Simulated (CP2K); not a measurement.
**CH6B2O (SMILES BB(C)O): B3LYP/6-31G(d) (spherical functions)**

Aim: the vertical singlet–triplet gap of CH6B2O at B3LYP/6-31G* (spherical functions), from 2 runs. 

The results are computed with CP2K 2026.2.

6 further runs of the same task are left out: 1 that didn't finish, 5 set aside as unsound or not needed. Runs told in other sessions of the task aren't counted.

## 1. Starting point

CH6B2O has 10 atoms, charge 0, and is taken as a singlet. As SMILES, `BB(C)O`. The coordinates come from a PBE0-D4/def2-TZVP relaxation. This is one conformer, not always the lowest.

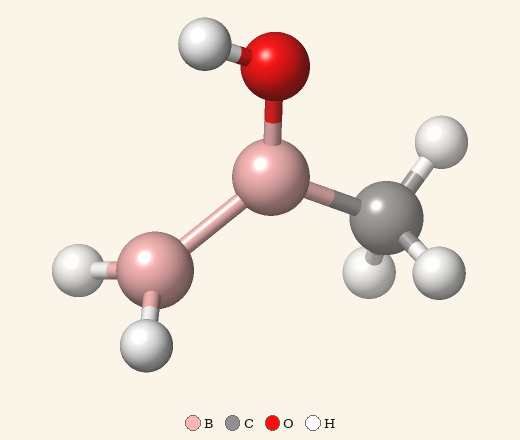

Viewed from a chosen angle; boron pink, carbon grey, oxygen red, hydrogen white.

## 2. The energy at B3LYP/6-31G(d) (spherical functions)

qs.inp reads:

```
&GLOBAL
    PROJECT_NAME qs
    RUN_TYPE ENERGY
    PRINT_LEVEL MEDIUM
&END GLOBAL

&FORCE_EVAL
    METHOD QUICKSTEP
    &DFT
        BASIS_SET_FILE_NAME ./6_31gs.basis
        POTENTIAL_FILE_NAME POTENTIAL
        CHARGE 0
        MULTIPLICITY 1
        &QS
            METHOD GAPW
            EPS_DEFAULT 1.0E-10
        &END QS
        &MGRID
            CUTOFF 280
            REL_CUTOFF 50
            NGRIDS 4
        &END MGRID
        &POISSON
            PERIODIC NONE
            POISSON_SOLVER MULTIPOLE
        &END POISSON
        &SCF
            SCF_GUESS ATOMIC
            EPS_SCF 1.0E-07
            MAX_SCF 80
            ADDED_MOS 5
            &DIAGONALIZATION
                ALGORITHM STANDARD
            &END DIAGONALIZATION
            &MIXING
                METHOD DIRECT_P_MIXING
                ALPHA 0.4
            &END MIXING
        &END SCF
        &XC
            &XC_FUNCTIONAL
                &HYB_GGA_XC_B3LYP
                &END HYB_GGA_XC_B3LYP
            &END XC_FUNCTIONAL
            &HF
                FRACTION 0.2
                &SCREENING
                    EPS_SCHWARZ 1.0E-10
                    SCREEN_ON_INITIAL_P F
                &END SCREENING
                &INTERACTION_POTENTIAL
                    POTENTIAL_TYPE COULOMB
                &END INTERACTION_POTENTIAL
                &MEMORY
                    MAX_MEMORY 1050
                &END MEMORY
            &END HF
        &END XC
        &PRINT
            &MOMENTS
                PERIODIC F
                REFERENCE COM
                MAX_MOMENT 1
            &END MOMENTS
            &MO ON
                ENERGIES T
                OCCUPATION_NUMBERS T
                NDIGITS 6
                &EACH
                    QS_SCF 0
                &END EACH
                ADD_LAST NUMERIC
            &END MO
            &LOWDIN ON
            &END LOWDIN
            &HIRSHFELD OFF
            &END HIRSHFELD
        &END PRINT
    &END DFT
    &SUBSYS
        &CELL
            ABC [angstrom] 10.4 10.5 10.7
            PERIODIC NONE
        &END CELL
        &COORD
            B      4.331500     5.903600     4.680700
            B      5.778300     5.122700     5.031800
            C      5.866200     4.242100     6.335000
            O      6.921500     5.194600     4.284900
            H      3.478500     5.388900     4.010600
            H      4.048500     6.975700     5.140600
            H      4.942400     3.705800     6.568700
            H      6.689300     3.524300     6.278500
            H      6.061600     4.902300     7.189500
            H      6.854200     5.756600     3.510500
        &END COORD
        &KIND B
            BASIS_SET 6-31Gs
            POTENTIAL ALL
            LEBEDEV_GRID 194
            RADIAL_GRID 100
        &END KIND
        &KIND C
            BASIS_SET 6-31Gs
            POTENTIAL ALL
            LEBEDEV_GRID 194
            RADIAL_GRID 100
        &END KIND
        &KIND O
            BASIS_SET 6-31Gs
            POTENTIAL ALL
            LEBEDEV_GRID 194
            RADIAL_GRID 100
        &END KIND
        &KIND H
            BASIS_SET 6-31Gs
            POTENTIAL ALL
            LEBEDEV_GRID 194
            RADIAL_GRID 100
        &END KIND
    &END SUBSYS
&END FORCE_EVAL
```

Launch:

```bash
$ OMP_NUM_THREADS=1 cp2k.psmp qs.inp > qs.out
```

The program printed:

```text
CP2K| version string:                                       CP2K version 2026.2
[...]
 GLOBAL| Method name                                                        CP2K
[...]
 GLOBAL| Run type                                                         ENERGY
[...]
 DFT| Spin restricted Kohn-Sham (RKS) calculation                            RKS
 DFT| Multiplicity                                                             1
[...]
 DFT| Charge                                                                   0
[...]
 FUNCTIONAL| HYB_GGA_XC_B3LYP:
[...]
 QS| Method:                                                                GAPW
[...]
 QS| Density cutoff [a.u.]:                                                140.0
[...]
 QS| Relative density cutoff [a.u.]:                                        25.0
[...]
                             - Atoms:                                         10
[...]
                             - Spherical basis functions:                     68
[...]
 Number of electrons:                                                         30
[...]
     1 P_Mix/Diag. 0.40E+00    8.8     0.82017199      -167.0456646228 -1.67E+02
[...]
    15 DIIS/Diag.  0.93E-07    3.8     0.00000005      -166.6536414395 -1.42E-13
  *** SCF run converged in    15 steps ***
[...]
  Overlap energy of the core charge distribution:               0.00001768786485
  Self energy of the core charge distribution:               -142.99038621774994
  Core Hamiltonian energy:                                    -23.47478990404866
  Hartree energy:                                              51.24287457029745
  Exchange-correlation energy:                                 -8.19274457875308
  Hartree-Fock Exchange energy:                                -4.67650815283044
[...]
                     Mulliken Population Analysis
 #  Atom  Element  Kind  Atomic population                           Net charge
       1     B        1          5.118173                             -0.118173
       2     B        1          4.579971                              0.420029
       3     C        2          6.613948                             -0.613948
       4     O        3          8.541258                             -0.541258
       5     H        4          1.008502                             -0.008502
       6     H        4          1.007348                             -0.007348
       7     H        4          0.852874                              0.147126
       8     H        4          0.840841                              0.159159
       9     H        4          0.843565                              0.156435
      10     H        4          0.593520                              0.406480
 # Total charge                             30.000000                  0.000000
[...]
  Dipole moment [Debye]
    X= -0.6042884E-01 Y=  0.6824242E+00 Z= -0.7994915E+00  Total=      1.0528728
 ENERGY| Total FORCE_EVAL ( QS ) energy [hartree]           -166.653641439512512
[...]
```

Wall time 66 s (1 thread of AMD EPYC, shared host); peak memory 0.67 GiB.

## 3. The triplet, same level

calc.inp reads:

```
&FORCE_EVAL
    METHOD Quickstep
    &DFT
        BASIS_SET_FILE_NAME ./6_31gs.basis
        POTENTIAL_FILE_NAME POTENTIAL
        CHARGE 0
        MULTIPLICITY 3
        UKS T
        &QS
            METHOD GAPW
            EPS_DEFAULT 1.0E-10
        &END QS
        &MGRID
            CUTOFF 280
            REL_CUTOFF 50
            NGRIDS 4
        &END MGRID
        &POISSON
            PERIODIC NONE
            POISSON_SOLVER MULTIPOLE
        &END POISSON
        &SCF
            SCF_GUESS ATOMIC
            EPS_SCF 1.0E-06
            MAX_SCF 60
            ADDED_MOS 3
            &DIAGONALIZATION
                ALGORITHM STANDARD
            &END DIAGONALIZATION
            &MIXING
                METHOD DIRECT_P_MIXING
                ALPHA 0.4
            &END MIXING
        &END SCF
        &XC
            &XC_FUNCTIONAL
                &HYB_GGA_XC_B3LYP
                &END HYB_GGA_XC_B3LYP
            &END XC_FUNCTIONAL
            &HF
                FRACTION 0.2
                &SCREENING
                    EPS_SCHWARZ 1.0E-10
                    SCREEN_ON_INITIAL_P F
                &END SCREENING
                &INTERACTION_POTENTIAL
                    POTENTIAL_TYPE COULOMB
                &END INTERACTION_POTENTIAL
                &MEMORY
                    MAX_MEMORY 1050
                &END MEMORY
            &END HF
        &END XC
        &PRINT
            &MOMENTS
                PERIODIC F
                REFERENCE COM
                MAX_MOMENT 1
            &END MOMENTS
            &MO ON
                ENERGIES T
                OCCUPATION_NUMBERS T
                NDIGITS 6
                &EACH
                    QS_SCF 0
                &END EACH
                ADD_LAST NUMERIC
            &END MO
            &LOWDIN ON
            &END LOWDIN
            &HIRSHFELD OFF
            &END HIRSHFELD
        &END PRINT
    &END DFT
    &SUBSYS
        &CELL
            ABC [angstrom] 10.4 10.5 10.7
            PERIODIC NONE
        &END CELL
        &COORD
            SCALED T
            B    0.41649038   0.56224762   0.43744860
            B    0.55560577   0.48787619   0.47026168
            C    0.56405769   0.40400952   0.59205607
            O    0.66552885   0.49472381   0.40045794
            H    0.33447115   0.51322857   0.37482243
            H    0.38927885   0.66435238   0.48042991
            H    0.47523077   0.35293333   0.61389720
            H    0.64320192   0.33564762   0.58677570
            H    0.58284615   0.46688571   0.67191589
            H    0.65905769   0.54824762   0.32808411
        &END COORD
        &KIND B
            BASIS_SET 6-31Gs
            POTENTIAL ALL
            LEBEDEV_GRID 194
            RADIAL_GRID 100
        &END KIND
        &KIND C
            BASIS_SET 6-31Gs
            POTENTIAL ALL
            LEBEDEV_GRID 194
            RADIAL_GRID 100
        &END KIND
        &KIND O
            BASIS_SET 6-31Gs
            POTENTIAL ALL
            LEBEDEV_GRID 194
            RADIAL_GRID 100
        &END KIND
        &KIND H
            BASIS_SET 6-31Gs
            POTENTIAL ALL
            LEBEDEV_GRID 194
            RADIAL_GRID 100
        &END KIND
    &END SUBSYS
&END FORCE_EVAL

&GLOBAL
    PROJECT calc
    RUN_TYPE ENERGY
    PRINT_LEVEL MEDIUM
&END GLOBAL
```

Launch:

```bash
$ OMP_NUM_THREADS=1 cp2k.psmp -i calc.inp -o calc.out
```

The program printed (excerpt; [...] marks lines left out):

```text
CP2K| version string:                                       CP2K version 2026.2
[...]
 GLOBAL| Method name                                                        CP2K
[...]
 GLOBAL| Run type                                                         ENERGY
[...]
 DFT| Spin unrestricted (spin-polarized) Kohn-Sham calculation               UKS
 DFT| Multiplicity                                                             3
[...]
 DFT| Charge                                                                   0
[...]
 FUNCTIONAL| HYB_GGA_XC_B3LYP:
[...]
 QS| Method:                                                                GAPW
[...]
 QS| Density cutoff [a.u.]:                                                140.0
[...]
 QS| Relative density cutoff [a.u.]:                                        25.0
[...]
                             - Atoms:                                         10
[...]
                             - Spherical basis functions:                     68
[...]
 Number of electrons:                                                         16
[...]
     1 P_Mix/Diag. 0.40E+00   13.4     0.43815465      -167.0799147797 -1.67E+02
[...]
    17 DIIS/Diag.  0.15E-05    7.3     0.00000064      -166.5215254694 -2.47E-11
  *** SCF run converged in    17 steps ***
[...]
  Overlap energy of the core charge distribution:               0.00001768786237
  Self energy of the core charge distribution:               -142.99038621774994
  Core Hamiltonian energy:                                    -23.53840463105745
  Hartree energy:                                              51.36710637785524
  Exchange-correlation energy:                                 -8.13897042398328
  Hartree-Fock Exchange energy:                                -4.65931433034686
[...]
  Ideal and single determinant S**2 :                    2.000000       2.003947
[...]
                     Mulliken Population Analysis
 #  Atom  Element  Kind  Atomic population (alpha,beta) Net charge  Spin moment
       1     B        1         3.388131     1.975748    -0.363879     1.412383
       2     B        1         2.437822     2.118707     0.443472     0.319115
[...]
  Dipole moment [Debye]
    X=  0.2062600E+01 Y= -0.7429004E+00 Z=  0.1451620E+00  Total=      2.1971100
 ENERGY| Total FORCE_EVAL ( QS ) energy [hartree]           -166.521525469441912
[...]
```

Wall time 2.4 min (1 thread of AMD EPYC, shared host); peak memory 0.81 GiB.

## 4. Results

At B3LYP/6-31G* (spherical functions):

```
                                        quantity          value
                           singlet: total energy  -166.65364 Eh
                          singlet: dipole moment         1.05 D
                            singlet: HOMO energy       -7.15 eV
                            singlet: LUMO energy       -1.64 eV
                          singlet: HOMO–LUMO gap        5.52 eV
                           triplet: total energy  -166.52153 Eh
                          triplet: dipole moment         2.20 D
     triplet: HOMO energy (highest over α and β)       -3.67 eV
                                   triplet: ⟨S²⟩          2.004
vertical energy of the triplet above the singlet       3.595 eV
```

At this shape the triplet lies 3.60 eV (83 kcal/mol) above the singlet.
